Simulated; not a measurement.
# Run report: CH₄, molecular dynamics (part 1 of 4)

System: CH₄ (disordered cell, 30 atoms in the cell).
Method: DFT PBE-D3(BJ), scalar-relativistic, plane waves, PAW, no spin polarisation.

It belongs to a series of runs on one base structure; here: dynamics from the last frame of the run before. Figures and captions count atoms from 1; the log counts them from 0 in places.

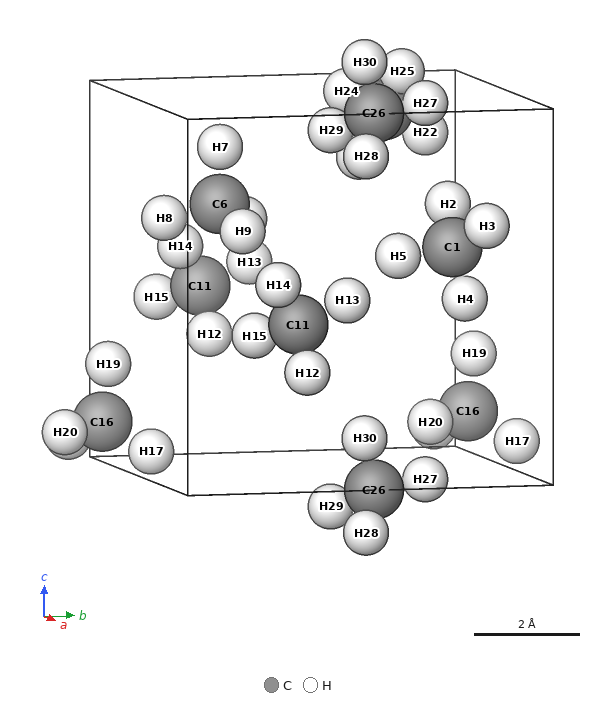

Figure 1. The structure as given in the input (spheres-only view of the cell of the calculation, seen slightly off an axis; atoms are numbered from 1 in the order of the input).

**Results in brief**

| quantity | value |
| --- | --- |
| outcome | finished |
| mean temperature over the second half | 727 K |
| trajectory | 400 steps, 300 fs |
| ensemble | npt_langevin |
| temperature in the input | 700.0 K |
| time step | 0.75 fs |
| electrons treated | 48 |
| potential energy (free energy of the electrons) (last step) | −1891.6662 eV |
| Fermi energy (last step) | −0.227 eV |
| pressure (without the kinetic term) (last step) | 3.30 GPa |
| largest force (length of the vector) (last step) | 6.200 eV/Å |
| hardware | 1 thread of Arm Neoverse V2, 24 GiB of memory available, shared host |
| wall time | 8.1 min |
| peak memory | 0.42 GiB |

The k-point mesh is coarse for a cell of this size, so the results may not be converged. So short a trajectory is not equilibrated. The logged temperature at the start can lie below the typed one, since it is counted over all degrees of freedom.

**Input file**
```yaml
crystal:
  lattice:
    - [7.230427, 0.0, 0.0]
    - [0.0, 7.230427, 0.0]
    - [0.0, 0.0, 7.230427]
  atoms:
    - { symbol: C, position: [0.7639262, 0.78722335, 0.61434095] }
    - { symbol: H, position: [0.63667712, 0.80878711, 0.71570435] }
    - { symbol: H, position: [0.89789747, 0.845002, 0.68303509] }
    - { symbol: H, position: [0.74766917, 0.82531414, 0.47468122] }
    - { symbol: H, position: [0.78475918, 0.63298125, 0.59739743] }
    - { symbol: C, position: [0.44860302, 0.23506384, 0.71158762] }
    - { symbol: H, position: [0.42358093, 0.24271565, 0.86045382] }
    - { symbol: H, position: [0.41593875, 0.0918431, 0.67513239] }
    - { symbol: H, position: [0.59430301, 0.25873818, 0.65333019] }
    - { symbol: H, position: [0.33799014, 0.33184581, 0.6579392] }
    - { symbol: C, position: [0.98033679, 0.30770481, 0.44417739] }
    - { symbol: H, position: [1.08063239, 0.30540775, 0.32668834] }
    - { symbol: H, position: [0.93389633, 0.45406095, 0.49920697] }
    - { symbol: H, position: [1.04880445, 0.23419449, 0.55837565] }
    - { symbol: H, position: [0.84951632, 0.22261766, 0.40355292] }
    - { symbol: C, position: [0.08921478, 0.01048894, 0.10222224] }
    - { symbol: H, position: [0.13871867, 0.13079531, 0.02463662] }
    - { symbol: H, position: [-0.04906651, -0.04591031, 0.04918733] }
    - { symbol: H, position: [0.10403621, 0.02238248, 0.25684996] }
    - { symbol: H, position: [0.18534852, -0.1180435, 0.08756811] }
    - { symbol: C, position: [0.45204833, 0.68202636, 0.94878824] }
    - { symbol: H, position: [0.39294428, 0.81225804, 0.87992464] }
    - { symbol: H, position: [0.51389005, 0.59852285, 0.83396465] }
    - { symbol: H, position: [0.32105833, 0.61538634, 0.98819505] }
    - { symbol: H, position: [0.54850078, 0.70642176, 1.06175632] }
    - { symbol: C, position: [0.92460852, 0.52971546, -0.00645761] }
    - { symbol: H, position: [0.90178196, 0.67575021, 0.01453057] }
    - { symbol: H, position: [1.02618005, 0.48047587, -0.10897183] }
    - { symbol: H, position: [0.79411244, 0.44591151, -0.06244245] }
    - { symbol: H, position: [0.95822925, 0.49455387, 0.134265] }
basis:
  ecutwfc: 420.0
kpoints:
  mp_grid: { grid: [1, 1, 1] }
hamiltonian:
  xc: pbe
  dispersion: d3bj
scf:
  occupations: { method: fermi_dirac, width: 0.02 }
  lower_state_search: "off"
md:
  timestep: 0.75
  n_steps: 400
  ensemble: npt_langevin
  temperature: 700.0
  initial_velocities: maxwell_boltzmann
  seed: 694174
  friction: 0.02
  pressure: 5.0
  fix_cell: [shape]
```

Command:
```bash
dft run input.yaml --threads 1 --pin off --max-ram 3072MiB --backend cpu --events-out ev --progress --plain --runs-dir out
```

**The program's output**
```
Warning: md: disabling space-group detection — thermal motion breaks the input geometry's symmetry, so no spatial operation reduces the k-mesh or symmetrises the density; time reversal is kept, so that k and −k are solved as one point where they differ and the mesh holds both, and exact exchange and, on two spinor components, a DFT+U term hold to it where the run has them: on two components no moment then forms, and a state that bears one, which a typed moment (crystal.atoms[].spin; refused beside efield: under a hybrid functional) reaches, can lie lower, under hf by electronvolts; crystal.symmetry.detect: false (a key that needs symmetry detection or time reversal refuses this as the deck is read) with time_reversal: false beside it drops time reversal too
Engine: dft, aarch64-unknown-linux-gnu
Pseudopotentials: kind: paw
Pseudopotential: C, paw, valence charge 4, recommended cutoff 420 eV (normal), C.paw
Pseudopotential: H, paw, valence charge 1, recommended cutoff 420 eV (normal), H.paw
Functional definition: PBE
  parameter kappa = 0.804
  parameter beta = 0.06672455060314922
  exchange = pbe_x(kappa = kappa, mu = beta*pi^2/3)
  correlation = pbe_c(beta = beta)
Crystal: 30 atoms, lattice volume = 378.000 Å³
Basis set: ecut = 420 eV (smoothed over ±7.7 %; plane waves to 457.1 eV, density to 1828.2 eV), 8385 PW (Γ), exchange–correlation on 108×108×108 points (8 copies of the dense FFT grid, shifted against one another)
Bands: 54, of which v1, the nominal top of the filled ones, is band 24 counted from 1 (23 counted from 0)
Symmetry: 1 space group operations
k-points: 1
Non-local potential: C, projectors of the file, l = 0: 2, l = 1: 2, l = 2: 1
Non-local potential: H, projectors of the file, l = 0: 2, l = 1: 1
PAW form: soft (Blöchl's): semilocal exchange-correlation on the pseudo side does not see the compensation charge
PAW one-centre angular grid: C, 110 points (default); XC on 64 Gauss nodes
PAW one-centre angular grid: H, 110 points (default); XC on 64 Gauss nodes
Initial density: superposition of atomic densities (neutral atoms: chi_scale 0, normalization atom), corrected by the library's trained network
Initial wavefunctions: pseudopotential atomic-orbital guess
Functional: x = pbe(κ = 0.804, μ = 0.2195149727645171), c = pbe(β = 0.06672455060314922)
SCF iter   1: F=—  HF=-1893.096081 eV  |F-HF|=—  |Δ(HF+E_count)|=         —  Δρ=2.11e-3  dr2=2.55e-2  ethr=1.77e-3  ⟨swp⟩=6.0  Hψ=269  notcnv=0  defer=15
preconditioner: auto → Resta (q_TF=auto, 1.934 Å⁻¹)  ε∞=1.9  [insulator: Δε(μ)=6.536 eV  Ē_g=14.215 eV  σ=0.020 eV  W_gap=1.00  n_scr=32 (ndim 8)  ℏωp=13.2 eV  f_vac=0.296  D(μ)=0.00/eV (n_scr^D=0)  ε∞_Penn≈1.9]
SCF iter   2: F=—  HF=-1893.103765 eV  |F-HF|=—  |Δ(HF+E_count)|=   7.68e-3  Δρ=1.16e-3  dr2=7.29e-3  ethr=5.31e-5  ⟨swp⟩=2.0  Hψ=71  notcnv=0  defer=22
SCF iter   3: F=—  HF=-1893.108961 eV  |F-HF|=—  |Δ(HF+E_count)|=   5.20e-3  Δρ=4.30e-4  dr2=9.72e-4  ethr=1.52e-5  ⟨swp⟩=3.0  Hψ=60  notcnv=0  defer=22
SCF iter   4: F=—  HF=-1893.108871 eV  |F-HF|=—  |Δ(HF+E_count)|=   9.06e-5  Δρ=1.35e-4  dr2=8.17e-5  ethr=2.03e-6  ⟨swp⟩=2.0  Hψ=63  notcnv=0  defer=22
SCF iter   5: F=—  HF=-1893.108763 eV  |F-HF|=—  |Δ(HF+E_count)|=   1.08e-4  Δρ=2.98e-5  dr2=4.30e-6  ethr=1.70e-7  ⟨swp⟩=2.0  Hψ=55  notcnv=0  defer=22
SCF iter   6: F=—  HF=-1893.108757 eV  |F-HF|=—  |Δ(HF+E_count)|=   6.07e-6  Δρ=1.12e-5  dr2=3.53e-7  ethr=8.95e-9  ⟨swp⟩=2.0  Hψ=58  notcnv=0  defer=22
SCF iter   7: F=—  HF=-1893.108757 eV  |F-HF|=—  |Δ(HF+E_count)|=   2.50e-8  Δρ=4.23e-6  dr2=7.38e-8  ethr=7.35e-10  ⟨swp⟩=2.0  Hψ=78  notcnv=0  defer=22
SCF iter   8: F=-1893.108757 eV  HF=-1893.108757 eV  |F-HF|=1.04e-9  |Δ(HF+E_count)|=   7.30e-9  Δρ=9.08e-7  dr2=2.81e-9  ethr=6.25e-11  ⟨swp⟩=4.0  Hψ=124  notcnv=0
SCF 1 converged in 8 iterations: F = -1893.108757 eV  dr2 = 2.81e-9
  greatest PAW one-centre occupation: 0.652 electrons in one spin orbital (limit 2), on the C atom at site 20 (counted from 0), in its partial waves of l = 0
md step     0: t =     0.00 fs  T =   676.7 K  F+E_penalty+E_count = -1893.10875681 eV  E_kin = 2.623978 eV  conserved = -1879.04632640 eV  P_inst = -1.8561 GPa  V = 378.0000 Å³  selection 1  (8 SCF iters)
Crystal: 30 atoms, lattice volume = 377.973 Å³
Initial density: handed on by an earlier stage of this run
Initial wavefunctions: those handed on with the density
iter 1 solved again at ethr=2.69e-4 eV; its pass at ethr=3.10e-3 eV (dr2=1.29e-1 eV) is discarded
SCF iter   1: F=—  HF=-1893.169243 eV  |F-HF|=—  |Δ(HF+E_count)|=         —  Δρ=7.08e-3  dr2=1.41e-1  ethr=2.69e-4  ⟨swp⟩=7.0  Hψ=260  notcnv=0
preconditioner: auto → Resta (q_TF=auto, 1.934 Å⁻¹)  ε∞=1.9  [insulator: Δε(μ)=6.540 eV  Ē_g=14.264 eV  σ=0.020 eV  W_gap=1.00  n_scr=32 (ndim 8)  ℏωp=13.2 eV  f_vac=0.307  D(μ)=0.00/eV (n_scr^D=0)  ε∞_Penn≈1.9  vacuum switching on, ρ_ref=1.5e-2 e/Å³]
SCF iter   2: F=—  HF=-1893.134612 eV  |F-HF|=—  |Δ(HF+E_count)|=   3.46e-2  Δρ=2.67e-3  dr2=1.03e-2  ethr=2.69e-4  ⟨swp⟩=2.0  Hψ=89  notcnv=0  defer=22
SCF iter   3: F=—  HF=-1893.134211 eV  |F-HF|=—  |Δ(HF+E_count)|=   4.02e-4  Δρ=1.10e-3  dr2=1.65e-3  ethr=2.14e-5  ⟨swp⟩=3.0  Hψ=59  notcnv=0  defer=22
SCF iter   4: F=—  HF=-1893.134294 eV  |F-HF|=—  |Δ(HF+E_count)|=   8.32e-5  Δρ=8.74e-5  dr2=1.71e-5  ethr=3.44e-6  ⟨swp⟩=2.0  Hψ=56  notcnv=0  defer=22
SCF iter   5: F=—  HF=-1893.134296 eV  |F-HF|=—  |Δ(HF+E_count)|=   1.38e-6  Δρ=2.47e-5  dr2=2.19e-6  ethr=3.57e-8  ⟨swp⟩=2.0  Hψ=51  notcnv=0  defer=22
SCF iter   6: F=—  HF=-1893.134296 eV  |F-HF|=—  |Δ(HF+E_count)|=   5.70e-8  Δρ=7.26e-6  dr2=1.62e-7  ethr=4.55e-9  ⟨swp⟩=2.0  Hψ=51  notcnv=0  defer=22
SCF iter   7: F=-1893.134296 eV  HF=-1893.134296 eV  |F-HF|=1.17e-9  |Δ(HF+E_count)|=   6.43e-8  Δρ=1.51e-6  dr2=8.02e-9  ethr=6.25e-11  ⟨swp⟩=5.0  Hψ=148  notcnv=0
SCF 2 converged in 7 iterations: F = -1893.134296 eV  dr2 = 8.02e-9
  greatest PAW one-centre occupation: 0.659 electrons in one spin orbital (limit 2), on the C atom at site 20 (counted from 0), in its partial waves of l = 0
md step     1: t =     0.75 fs  T =   701.6 K  F+E_penalty+E_count = -1893.13429562 eV  E_kin = 2.720481 eV  conserved = -1879.04884881 eV  P_inst = -1.1102 GPa  V = 377.9730 Å³  selection 1  (7 SCF iters, 3 dispersion substeps)
[... from here on the SCF iterations and repeated set-up lines of each step are left out, up to the last step ...]
md step     2: t =     1.50 fs  T =   684.7 K  F+E_penalty+E_count = -1893.10556640 eV  E_kin = 2.655014 eV  conserved = -1879.04534218 eV  P_inst = 0.0297 GPa  V = 377.8682 Å³  selection 1  (7 SCF iters, 3 dispersion substeps)
md step     3: t =     2.25 fs  T =   673.8 K  F+E_penalty+E_count = -1893.11256722 eV  E_kin = 2.612929 eV  conserved = -1879.04140427 eV  P_inst = 1.2673 GPa  V = 377.6748 Å³  selection 1  (7 SCF iters, 3 dispersion substeps)
md step     4: t =     3.00 fs  T =   747.6 K  F+E_penalty+E_count = -1893.20414779 eV  E_kin = 2.899201 eV  conserved = -1879.04718552 eV  P_inst = 2.4060 GPa  V = 377.4221 Å³  selection 1  (7 SCF iters, 3 dispersion substeps)
md step     5: t =     3.75 fs  T =   701.8 K  F+E_penalty+E_count = -1893.28602658 eV  E_kin = 2.721630 eV  conserved = -1879.05035934 eV  P_inst = 3.1099 GPa  V = 377.1889 Å³  selection 1  (6 SCF iters, 3 dispersion substeps)
md step     6: t =     4.50 fs  T =   678.7 K  F+E_penalty+E_count = -1893.30353294 eV  E_kin = 2.631847 eV  conserved = -1879.04852957 eV  P_inst = 3.3821 GPa  V = 377.0304 Å³  selection 1  (6 SCF iters, 3 dispersion substeps)
md step     7: t =     5.25 fs  T =   723.4 K  F+E_penalty+E_count = -1893.24830023 eV  E_kin = 2.805129 eV  conserved = -1879.04768883 eV  P_inst = 3.2547 GPa  V = 376.9244 Å³  selection 1  (6 SCF iters, 3 dispersion substeps)
md step     8: t =     6.00 fs  T =   683.7 K  F+E_penalty+E_count = -1893.17371420 eV  E_kin = 2.651268 eV  conserved = -1879.03860296 eV  P_inst = 2.6149 GPa  V = 376.8798 Å³  selection 1  (6 SCF iters, 3 dispersion substeps)
md step     9: t =     6.75 fs  T =   676.4 K  F+E_penalty+E_count = -1893.19013442 eV  E_kin = 2.622974 eV  conserved = -1879.04039682 eV  P_inst = 1.5971 GPa  V = 376.8579 Å³  selection 1  (6 SCF iters, 3 dispersion substeps)
md step    10: t =     7.50 fs  T =   691.7 K  F+E_penalty+E_count = -1893.25110593 eV  E_kin = 2.682114 eV  conserved = -1879.04896519 eV  P_inst = 0.4155 GPa  V = 376.7670 Å³  selection 1  (7 SCF iters, 3 dispersion substeps)
md step    11: t =     8.25 fs  T =   679.8 K  F+E_penalty+E_count = -1893.23597282 eV  E_kin = 2.636140 eV  conserved = -1879.05207189 eV  P_inst = -0.6391 GPa  V = 376.5432 Å³  selection 1  (6 SCF iters, 3 dispersion substeps)
md step    12: t =     9.00 fs  T =   609.2 K  F+E_penalty+E_count = -1893.11451603 eV  E_kin = 2.362546 eV  conserved = -1879.04191641 eV  P_inst = -1.3670 GPa  V = 376.1907 Å³  selection 1  (6 SCF iters, 3 dispersion substeps)
md step    13: t =     9.75 fs  T =   568.0 K  F+E_penalty+E_count = -1893.00442620 eV  E_kin = 2.202680 eV  conserved = -1879.03653548 eV  P_inst = -1.6196 GPa  V = 375.7615 Å³  selection 1  (6 SCF iters, 3 dispersion substeps)
md step    14: t =    10.50 fs  T =   555.3 K  F+E_penalty+E_count = -1892.98988795 eV  E_kin = 2.153443 eV  conserved = -1879.03482076 eV  P_inst = -1.4072 GPa  V = 375.2677 Å³  selection 1  (6 SCF iters, 3 dispersion substeps)
md step    15: t =    11.25 fs  T =   600.6 K  F+E_penalty+E_count = -1893.03568055 eV  E_kin = 2.329097 eV  conserved = -1879.04066454 eV  P_inst = -0.8133 GPa  V = 374.7257 Å³  selection 1  (6 SCF iters, 3 dispersion substeps)
md step    16: t =    12.00 fs  T =   606.9 K  F+E_penalty+E_count = -1893.09491487 eV  E_kin = 2.353273 eV  conserved = -1879.03935176 eV  P_inst = -0.0397 GPa  V = 374.1401 Å³  selection 1  (6 SCF iters, 3 dispersion substeps)
md step    17: t =    12.75 fs  T =   643.8 K  F+E_penalty+E_count = -1893.22604541 eV  E_kin = 2.496682 eV  conserved = -1879.03899725 eV  P_inst = 0.8620 GPa  V = 373.5492 Å³  selection 1  (6 SCF iters, 3 dispersion substeps)
md step    18: t =    13.50 fs  T =   674.5 K  F+E_penalty+E_count = -1893.42219756 eV  E_kin = 2.615655 eV  conserved = -1879.04653072 eV  P_inst = 1.6375 GPa  V = 372.9421 Å³  selection 1  (6 SCF iters, 3 dispersion substeps)
md step    19: t =    14.25 fs  T =   679.2 K  F+E_penalty+E_count = -1893.56398185 eV  E_kin = 2.633819 eV  conserved = -1879.04971292 eV  P_inst = 2.1795 GPa  V = 372.2941 Å³  selection 1  (6 SCF iters, 3 dispersion substeps)
md step    20: t =    15.00 fs  T =   665.9 K  F+E_penalty+E_count = -1893.54573895 eV  E_kin = 2.582417 eV  conserved = -1879.04644294 eV  P_inst = 2.4900 GPa  V = 371.6666 Å³  selection 1  (7 SCF iters, 3 dispersion substeps)
md step    21: t =    15.75 fs  T =   600.9 K  F+E_penalty+E_count = -1893.40482694 eV  E_kin = 2.330171 eV  conserved = -1879.04067046 eV  P_inst = 2.4254 GPa  V = 371.0723 Å³  selection 1  (6 SCF iters, 3 dispersion substeps)
md step    22: t =    16.50 fs  T =   599.7 K  F+E_penalty+E_count = -1893.22946203 eV  E_kin = 2.325382 eV  conserved = -1879.03682072 eV  P_inst = 2.1249 GPa  V = 370.4582 Å³  selection 1  (6 SCF iters, 3 dispersion substeps)
md step    23: t =    17.25 fs  T =   570.8 K  F+E_penalty+E_count = -1893.08977318 eV  E_kin = 2.213463 eV  conserved = -1879.03692349 eV  P_inst = 1.4888 GPa  V = 369.7930 Å³  selection 1  (6 SCF iters, 3 dispersion substeps)
md step    24: t =    18.00 fs  T =   564.0 K  F+E_penalty+E_count = -1893.02226915 eV  E_kin = 2.187154 eV  conserved = -1879.04062265 eV  P_inst = 0.6135 GPa  V = 369.0775 Å³  selection 1  (6 SCF iters, 3 dispersion substeps)
md step    25: t =    18.75 fs  T =   550.6 K  F+E_penalty+E_count = -1892.97680463 eV  E_kin = 2.134941 eV  conserved = -1879.04381061 eV  P_inst = -0.3183 GPa  V = 368.3315 Å³  selection 1  (6 SCF iters, 3 dispersion substeps)
md step    26: t =    19.50 fs  T =   491.3 K  F+E_penalty+E_count = -1892.92930884 eV  E_kin = 1.905153 eV  conserved = -1879.03619995 eV  P_inst = -1.1334 GPa  V = 367.6018 Å³  selection 1  (6 SCF iters, 3 dispersion substeps)
md step    27: t =    20.25 fs  T =   515.7 K  F+E_penalty+E_count = -1892.95612763 eV  E_kin = 1.999850 eV  conserved = -1879.03447557 eV  P_inst = -1.4950 GPa  V = 366.8728 Å³  selection 1  (6 SCF iters, 3 dispersion substeps)
md step    28: t =    21.00 fs  T =   558.7 K  F+E_penalty+E_count = -1893.07242054 eV  E_kin = 2.166347 eV  conserved = -1879.03910925 eV  P_inst = -1.4221 GPa  V = 366.1170 Å³  selection 1  (6 SCF iters, 3 dispersion substeps)
md step    29: t =    21.75 fs  T =   612.4 K  F+E_penalty+E_count = -1893.20201450 eV  E_kin = 2.374793 eV  conserved = -1879.04598669 eV  P_inst = -0.9063 GPa  V = 365.3095 Å³  selection 1  (6 SCF iters, 3 dispersion substeps)
md step    30: t =    22.50 fs  T =   666.3 K  F+E_penalty+E_count = -1893.27234585 eV  E_kin = 2.583939 eV  conserved = -1879.04508322 eV  P_inst = -0.0279 GPa  V = 364.4496 Å³  selection 1  (7 SCF iters, 3 dispersion substeps)
md step    31: t =    23.25 fs  T =   677.5 K  F+E_penalty+E_count = -1893.30127121 eV  E_kin = 2.627049 eV  conserved = -1879.04080672 eV  P_inst = 1.0405 GPa  V = 363.5196 Å³  selection 1  (6 SCF iters, 3 dispersion substeps)
md step    32: t =    24.00 fs  T =   703.2 K  F+E_penalty+E_count = -1893.34606138 eV  E_kin = 2.726788 eV  conserved = -1879.03987106 eV  P_inst = 2.1635 GPa  V = 362.4955 Å³  selection 1  (6 SCF iters, 3 dispersion substeps)
md step    33: t =    24.75 fs  T =   741.8 K  F+E_penalty+E_count = -1893.41182753 eV  E_kin = 2.876433 eV  conserved = -1879.04667921 eV  P_inst = 3.0536 GPa  V = 361.4140 Å³  selection 1  (6 SCF iters, 3 dispersion substeps)
md step    34: t =    25.50 fs  T =   767.1 K  F+E_penalty+E_count = -1893.44124364 eV  E_kin = 2.974673 eV  conserved = -1879.05278948 eV  P_inst = 3.5585 GPa  V = 360.3371 Å³  selection 1  (6 SCF iters, 3 dispersion substeps)
md step    35: t =    26.25 fs  T =   789.8 K  F+E_penalty+E_count = -1893.39023935 eV  E_kin = 3.062643 eV  conserved = -1879.05276980 eV  P_inst = 3.6163 GPa  V = 359.3064 Å³  selection 1  (6 SCF iters, 3 dispersion substeps)
md step    36: t =    27.00 fs  T =   756.6 K  F+E_penalty+E_count = -1893.27925643 eV  E_kin = 2.933980 eV  conserved = -1879.04032515 eV  P_inst = 3.1097 GPa  V = 358.2907 Å³  selection 1  (6 SCF iters, 3 dispersion substeps)
md step    37: t =    27.75 fs  T =   751.4 K  F+E_penalty+E_count = -1893.23699328 eV  E_kin = 2.913633 eV  conserved = -1879.04631882 eV  P_inst = 2.1444 GPa  V = 357.3165 Å³  selection 1  (6 SCF iters, 3 dispersion substeps)
md step    38: t =    28.50 fs  T =   733.7 K  F+E_penalty+E_count = -1893.22864905 eV  E_kin = 2.845102 eV  conserved = -1879.05076439 eV  P_inst = 0.9086 GPa  V = 356.4275 Å³  selection 1  (6 SCF iters, 3 dispersion substeps)
md step    39: t =    29.25 fs  T =   671.2 K  F+E_penalty+E_count = -1893.14877143 eV  E_kin = 2.602610 eV  conserved = -1879.04898114 eV  P_inst = -0.3137 GPa  V = 355.5822 Å³  selection 1  (6 SCF iters, 3 dispersion substeps)
md step    40: t =    30.00 fs  T =   649.5 K  F+E_penalty+E_count = -1892.99829357 eV  E_kin = 2.518459 eV  conserved = -1879.04757506 eV  P_inst = -1.2163 GPa  V = 354.7802 Å³  selection 1  (7 SCF iters, 3 dispersion substeps)
md step    41: t =    30.75 fs  T =   587.7 K  F+E_penalty+E_count = -1892.81332705 eV  E_kin = 2.278863 eV  conserved = -1879.03776696 eV  P_inst = -1.7419 GPa  V = 353.9328 Å³  selection 1  (6 SCF iters, 3 dispersion substeps)
md step    42: t =    31.50 fs  T =   539.5 K  F+E_penalty+E_count = -1892.73810200 eV  E_kin = 2.092178 eV  conserved = -1879.02707730 eV  P_inst = -1.7849 GPa  V = 352.9905 Å³  selection 1  (6 SCF iters, 3 dispersion substeps)
md step    43: t =    32.25 fs  T =   588.7 K  F+E_penalty+E_count = -1892.92055636 eV  E_kin = 2.282814 eV  conserved = -1879.03673547 eV  P_inst = -1.3439 GPa  V = 352.0244 Å³  selection 1  (6 SCF iters, 3 dispersion substeps)
md step    44: t =    33.00 fs  T =   700.8 K  F+E_penalty+E_count = -1893.24063253 eV  E_kin = 2.717504 eV  conserved = -1879.05087989 eV  P_inst = -0.5251 GPa  V = 351.0205 Å³  selection 1  (6 SCF iters, 3 dispersion substeps)
md step    45: t =    33.75 fs  T =   797.4 K  F+E_penalty+E_count = -1893.47344760 eV  E_kin = 3.092342 eV  conserved = -1879.05774123 eV  P_inst = 0.5565 GPa  V = 349.9629 Å³  selection 1  (6 SCF iters, 3 dispersion substeps)
md step    46: t =    34.50 fs  T =   831.9 K  F+E_penalty+E_count = -1893.51962543 eV  E_kin = 3.226100 eV  conserved = -1879.05497854 eV  P_inst = 1.7751 GPa  V = 348.9034 Å³  selection 1  (6 SCF iters, 3 dispersion substeps)
md step    47: t =    35.25 fs  T =   788.8 K  F+E_penalty+E_count = -1893.43411664 eV  E_kin = 3.058901 eV  conserved = -1879.04718151 eV  P_inst = 2.8339 GPa  V = 347.9008 Å³  selection 1  (6 SCF iters, 3 dispersion substeps)
```
